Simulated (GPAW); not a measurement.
# Property calculation, with input and output: CH₄BFS

The run: property calculation of CH₄BFS, SMILES CB(F)S. Method and program: PBE/real-space grid, scalar-relativistic datasets (GPAW 26.7.0).

The geometry comes from this level: GFN2-xTB.

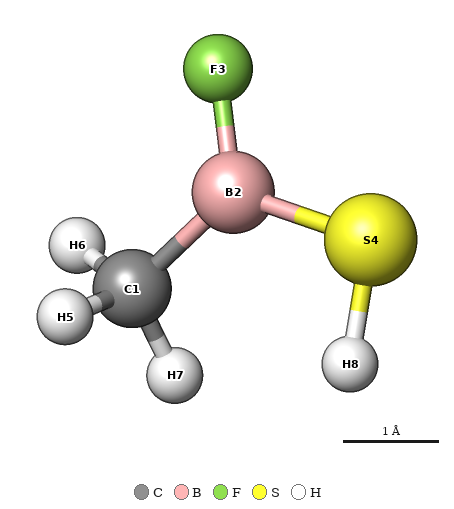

*The structure (ball-and-stick view, seen at a tilt; atoms are numbered from 1 in the order of the input).*

Bond lengths as drawn: B–C 1.58 Å, B–F 1.32 Å, B–S 1.80 Å, C–H 1.09 Å and H–S 1.33 Å.

Key numbers

```tsv
quantity	value
outcome	converged
energy relative to the program's reference atoms	−40.6689 eV
largest force	1.245 eV/Å
HOMO	−6.88 eV
LUMO	−1.25 eV
dipole moment	1.88 D
hardware	1 thread of Intel Xeon (Granite Rapids), 16 GiB of memory available, shared host
wall time	28 s
peak memory	0.84 GiB
```

Input file (sp.py)
```python
import numpy as np
from ase import Atoms
from ase.units import Bohr, Debye
from gpaw import GPAW

positions_bohr = np.array(
              [[ -0.118165,   1.711241,  -0.155713],
               [  1.129886,  -1.000667,  -0.216109],
               [  3.545353,  -1.247975,  -0.807215],
               [ -0.534981,  -3.863186,   0.527252],
               [ -0.181017,   2.429942,   1.774453],
               [  0.972944,   3.058012,  -1.260277],
               [ -2.051373,   1.722807,  -0.854685],
               [ -2.762647,  -2.810193,   0.992314]])
atoms = Atoms(["C", "B", "F", "S", "H", "H", "H", "H"], positions=positions_bohr * Bohr)
atoms.center(vacuum=4.5)

calc = GPAW(mode="fd", h=0.18, xc="PBE", maxiter=100, symmetry="off", txt="-")
atoms.calc = calc

energy = atoms.get_potential_energy()
print(f"Energy: {energy:.5f} eV")
forces = atoms.get_forces()
print("Forces (eV/Ang)")
for symbol, f in zip(atoms.symbols, forces):
    print(f'{symbol:2} {f[0]:9.4f} {f[1]:9.4f} {f[2]:9.4f}')
dipole = atoms.get_dipole_moment() / Debye
print(f"Dipole = {np.linalg.norm(dipole):.3f} D")
homo, lumo = calc.get_homo_lumo()
print(f"HOMO = {homo:.3f} eV")
print(f"LUMO: {lumo:.3f} eV")
print(f"Gap = {lumo - homo:.3f} eV")
```

Launched with:
```bash
python3 sp.py
```

Output
```
__  _  _
 | _ |_)|_||  |
 |__||  | ||/\| - 26.7.0

units:  Angstrom and eV
cores:  1
OpenMP: False

Versions:
  Python: 3.12.14
  ASE:    3.29.0
  Numpy:  2.5.5
  Scipy:  1.18.1
  Libxc:  7.0.0

        _gpaw.cpython-312-x86_64-linux-gnu.so

Input parameters:
  mode=FD(),
  h=0.18,
  maxiter=100,
  symmetry=Symmetry(point_group=False, time_reversal=False),
  xc=XC(name='PBE')

Diagonalizing LCAO Hamiltonian
Converting LCAO to fd mode
         .-----------------------------.
        /|                             |
       / |                             |
      /  |                             |
     /   |                             |
    /    |                             |
   /     |                             |
  /      |                             |
 *       |                             |
 |       |          H                  |
 |       |          C H                |
 |       |     H  S  B  F              |
 |       |                             |
 |       .-----------------------------.
 |      /                             /
 |     /                             /
 |    /                             /
 |   /                             /
 |  /                             /
 | /                             /
 |/                             /
 *-----------------------------*

Atoms  # Å, Bohr magnetons
|   | symbol |        x |        y |        z |    initial magnetic moments |
|---|--------|----------|----------|----------|-----------------------------|
| 0 |      C | 5.899400 | 7.449860 | 5.084510 | ( 0.0000,  0.0000,  0.0000) |
| 1 |      B | 6.559840 | 6.014780 | 5.052550 | ( 0.0000,  0.0000,  0.0000) |
| 2 |      F | 7.838050 | 5.883910 | 4.739750 | ( 0.0000,  0.0000,  0.0000) |
| 3 |      S | 5.678830 | 4.500000 | 5.445920 | ( 0.0000,  0.0000,  0.0000) |
| 4 |      H | 5.866140 | 7.830180 | 6.105910 | ( 0.0000,  0.0000,  0.0000) |
| 5 |      H | 6.476790 | 8.162540 | 4.500000 | ( 0.0000,  0.0000,  0.0000) |
| 6 |      H | 4.876390 | 7.455980 | 4.714630 | ( 0.0000,  0.0000,  0.0000) |
| 7 |      H | 4.500000 | 5.057220 | 5.692020 | ( 0.0000,  0.0000,  0.0000) |

Unit cell  # Å
| periodic |         x |         y |         z |   lengths |    angles |
|----------|-----------|-----------|-----------|-----------|-----------|
|       no | 12.338050 |  0.000000 |  0.000000 | 12.338050 | 90.000000 |
|       no |  0.000000 | 12.662540 |  0.000000 | 12.662540 | 90.000000 |
|       no |  0.000000 |  0.000000 | 10.605910 | 10.605910 | 90.000000 |

Number of symmetries: 1
Symmetry operations  # r_c * U_cc + t_c -> r_c
|   | kind |            matrix            |
|---|------|------------------------------|
| 0 |  E   |  1, 0, 0,  0, 1, 0,  0, 0, 1 |

BZ-sampling:
  Number of BZ points: 1
  Number of IBZ points: 1

  Monkhorst-Pack size: [1, 1, 1]
  Monkhorst-Pack shift: [0, 0, 0]

K-points  # in reciprocal-cell coordinates
|   |                                coordinates |     weight |
|---|--------------------------------------------|------------|
| 0 | (  0.00000000,   0.00000000,   0.00000000) | 1.00000000 |

Uniform wave function grid shape: (np.int64(67), np.int64(71), np.int64(59))
Spin-components: 1 (collinear spins)
Bands:           19
Projectors:      32
Spin-degeneracy: 2
Datatype:        float64

  Storage: CPU
  Wave functions: 42_660_776 bytes (42_660_776 per core)

Parallelization:
  kpt:    1
  domain: 1
  band:   1

Density:
  Valence electrons: 24.0
  Components: 1
  Grid points: [68 72 60]
  Charge: 0.0  # |e|

Potential:
  Grid points: [68 72 60]

species:
  C:
    name:    Carbon
    Z:       6.0
    valence: 4
    core:    2
    charge:  0.0  # [|e|]
    file:    C.PBE.gz
    compensation charges:
      type: gauss
      rc: 0.20  # [Å]
      lmax: 2
    cutoffs:
      filter: 1.14  # [Å]
      core: 1.14  # [Å]
    projectors
    | kind |    occ | energy [eV] | rcut [Å] |
    |------|--------|-------------|----------|
    |   2s |  2.000 |     -13.751 |    0.635 |
    |   2p |  2.000 |      -5.284 |    0.635 |
    |    s |        |      13.461 |    0.635 |
    |    p |        |      21.927 |    0.635 |
    |    d |        |       0.000 |    0.635 |

    Using partial waves for C as LCAO basis

  B:
    name:    Boron
    Z:       5.0
    valence: 3
    core:    2
    charge:  0.0  # [|e|]
    file:    B.PBE.gz
    compensation charges:
      type: gauss
      rc: 0.20  # [Å]
      lmax: 2
    cutoffs:
      filter: 1.14  # [Å]
      core: 1.38  # [Å]
    projectors
    | kind |    occ | energy [eV] | rcut [Å] |
    |------|--------|-------------|----------|
    |   2s |  2.000 |      -9.443 |    0.635 |
    |   2p |  1.000 |      -3.606 |    0.635 |
    |    s |        |      17.768 |    0.635 |
    |    p |        |      23.605 |    0.635 |
    |    d |        |       0.000 |    0.635 |

    Using partial waves for B as LCAO basis

  F:
    name:    Fluorine
    Z:       9.0
    valence: 7
    core:    2
    charge:  0.0  # [|e|]
    file:    F.PBE.gz
    compensation charges:
      type: gauss
      rc: 0.20  # [Å]
      lmax: 2
    cutoffs:
      filter: 1.14  # [Å]
      core: 0.74  # [Å]
    projectors
    | kind |    occ | energy [eV] | rcut [Å] |
    |------|--------|-------------|----------|
    |   2s |  2.000 |     -29.898 |    0.635 |
    |   2p |  5.000 |     -11.110 |    0.635 |
    |    s |        |      -2.687 |    0.635 |
    |    p |        |      16.102 |    0.635 |
    |    d |        |       0.000 |    0.635 |

    Using partial waves for F as LCAO basis

  S:
    name:    Sulfur
    Z:       16.0
    valence: 6
    core:    10
    charge:  0.0  # [|e|]
    file:    S.PBE.gz
    compensation charges:
      type: gauss
      rc: 0.24  # [Å]
      lmax: 2
    cutoffs:
      filter: 1.77  # [Å]
      core: 1.66  # [Å]
    projectors
    | kind |    occ | energy [eV] | rcut [Å] |
    |------|--------|-------------|----------|
    |   3s |  2.000 |     -17.254 |    0.974 |
    |   3p |  4.000 |      -7.008 |    0.979 |
    |    s |        |       9.957 |    0.974 |
    |    p |        |      20.203 |    0.979 |
    |    d |        |       0.000 |    0.900 |

    Using partial waves for S as LCAO basis

  H:
    name:    Hydrogen
    Z:       1.0
    valence: 1
    core:    0
    charge:  0.0  # [|e|]
    file:    H.PBE.gz
    compensation charges:
      type: gauss
      rc: 0.15  # [Å]
      lmax: 2
    cutoffs:
      filter: 0.85  # [Å]
      core: 0.53  # [Å]
    projectors
    | kind |    occ | energy [eV] | rcut [Å] |
    |------|--------|-------------|----------|
    |   1s |  1.000 |      -6.494 |    0.476 |
    |    s |        |      20.717 |    0.476 |
    |    p |        |       0.000 |    0.476 |

    Using partial waves for H as LCAO basis

Reference energy: -15318.779014  # eV

eigensolver:
  PPCG
  Converge bands: occupied
  niter=2

density mixing:
  MSR1-Mixer
  Pratt-step length: 0.05
  Maximum mixing coefficient: 0.75
  Old densities: 10
  SVD Regularization: 0.005
  Good broyden scale: 1.0
  Trust region scale: 1.0
  Backstep threshold: 4.0
  History deletion threshold: 6.0
  Fourier metric: weight=20.0, sigma=0.015

occupation numbers:
  # Zero width

FastPoissonSolver using
    Stencil: 6*3+1=19 point O(h^6) finite-difference Laplacian
    FFT axes: []
    FST axes: [np.int64(2), np.int64(0), np.int64(1)]

xc functional:
  name: PBE with 2 nearest neighbor stencil
interpolation: tri-quintic # 5. degree polynomial

Initialization done in: 2.625 s

convergence criteria:
- Maximum [total energy] change in last 3 cyles: 0.0005 eV / valence electron
- Maximum integral of absolute [dens]ity change: 0.0001 electrons / valence electron
- Maximum integral of absolute [eigenst]ate change: 4e-08 eV^2 / valence electron
maximum number of iterations: 100

SCF iterations
|iter     |     time |      energy | eigst |  dens |
|---------|----------|-------------|-------|-------|
|iter:   1| 00:00:03 |  -44.338637 | +1.19 |       |
|iter:   2| 00:00:05 |  -43.727001 | -0.03 | -0.73 |
|iter:   3| 00:00:07 |  -40.754032 | +0.42 | -0.77 |
|iter:   4| 00:00:09 |  -40.680125 | -0.25 | -1.33 |
|iter:   5| 00:00:11 |  -40.668707 | -1.20 | -1.68 |
|iter:   6| 00:00:12 |  -40.668578c| -1.83 | -2.16 |
|iter:   7| 00:00:14 |  -40.668784c| -2.80 | -2.63 |
|iter:   8| 00:00:16 |  -40.668876c| -3.57 | -2.95 |
|iter:   9| 00:00:18 |  -40.668883c| -4.38 | -3.50 |
|iter:  10| 00:00:19 |  -40.668883c| -5.09 | -4.00 |
|iter:  11| 00:00:21 |  -40.668884c| -5.79 | -4.59c|
|iter:  12| 00:00:23 |  -40.668884c| -6.48 | -5.01c|
|iter:  13| 00:00:25 |  -40.668884c| -7.14 | -5.59c|
|iter:  14| 00:00:27 |  -40.668884c| -7.48c| -5.89c|

Converged in 14 steps
SCF loop duration: 24.534 s (1.752 s/step)
Energy contributions relative to reference atoms: (reference = -15318.779014)

Energy contributions:
  Kinetic:          45.612977
  Coulomb:         -49.690772
  Zero:              0.413898
  External:          0.000000
  Xc:              -37.004987
  Entropy:           0.000000
  Spinorbit:         0.000000
  ----------------------------
  Free energy:     -40.668884
  Extrapolated:    -40.668884

dipole moment: (-0.308859, 0.230749, 0.064306)  # |e|*Ang

Fermi level: -4.063
Eigenvalues  # (at kpt = [0.000, 0.000, 0.000])
| band index |      eig [eV] | occ [0-2] |
|------------|---------------|-----------|
|          0 |       -30.469 |     2.000 |
|        ... |               |           |
|          4 |       -11.686 |     2.000 |
|          5 |       -11.210 |     2.000 |
|          6 |       -10.446 |     2.000 |
|          7 |       -10.137 |     2.000 |
|          8 |        -9.859 |     2.000 |
|          9 |        -9.139 |     2.000 |
|         10 |        -7.531 |     2.000 |
|         11 |        -6.879 |     2.000 |
|         12 |        -1.248 |     0.000 |
|         13 |        -0.874 |     0.000 |
|         14 |        -0.109 |     0.000 |
|         15 |         0.494 |     0.000 |
|         16 |         0.609 |     0.000 |
|         17 |         0.848 |     0.000 |
|         18 |         1.109 |     0.000 |

Gap: 5.631 eV
Transition (v -> c):
  (s=0, k=0, n=11, [0.00, 0.00, 0.00]) -> (s=0, k=0, n=12, [0.00, 0.00, 0.00])
No difference between direct/indirect transitions
vacuum-level: 0.000  # V
Energy: -40.66888 eV

Forces  # eV/Ang
|        x |        y |        z |
|----------|----------|----------|
|  0.24525 | -0.42921 | -0.10333 |  # C    0
| -0.89028 |  0.85914 |  0.14017 |  # B    1
|  0.90817 | -0.13836 | -0.25405 |  # F    2
|  0.43136 | -0.93403 | -0.01764 |  # S    3
|  0.00141 |  0.09448 |  0.37728 |  # H    4
|  0.22614 |  0.23588 | -0.20831 |  # H    5
| -0.33576 | -0.03349 | -0.08635 |  # H    6
| -0.55063 |  0.34763 |  0.09980 |  # H    7

Force computation time: 0.063  # s
Forces (eV/Ang)
C     0.2453   -0.4292   -0.1033
B    -0.8903    0.8591    0.1402
F     0.9082   -0.1384   -0.2540
S     0.4314   -0.9340   -0.0176
H     0.0014    0.0945    0.3773
H     0.2261    0.2359   -0.2083
H    -0.3358   -0.0335   -0.0864
H    -0.5506    0.3476    0.0998
Dipole = 1.877 D
HOMO = -6.879 eV
LUMO: -1.248 eV
Gap = 5.631 eV
```

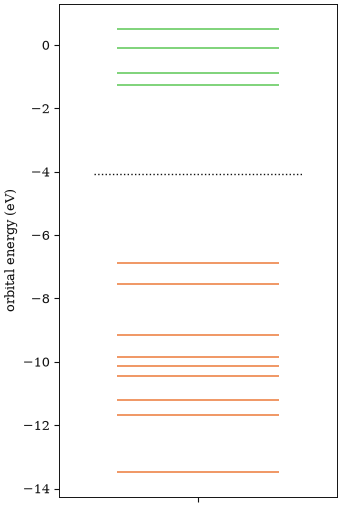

*Orbital energies near the frontier; the dotted line parts filled from empty levels, and levels within 0.02 eV of each other stand side by side.*

Highest filled −6.88 eV, lowest empty −1.25 eV, 5.63 eV apart.
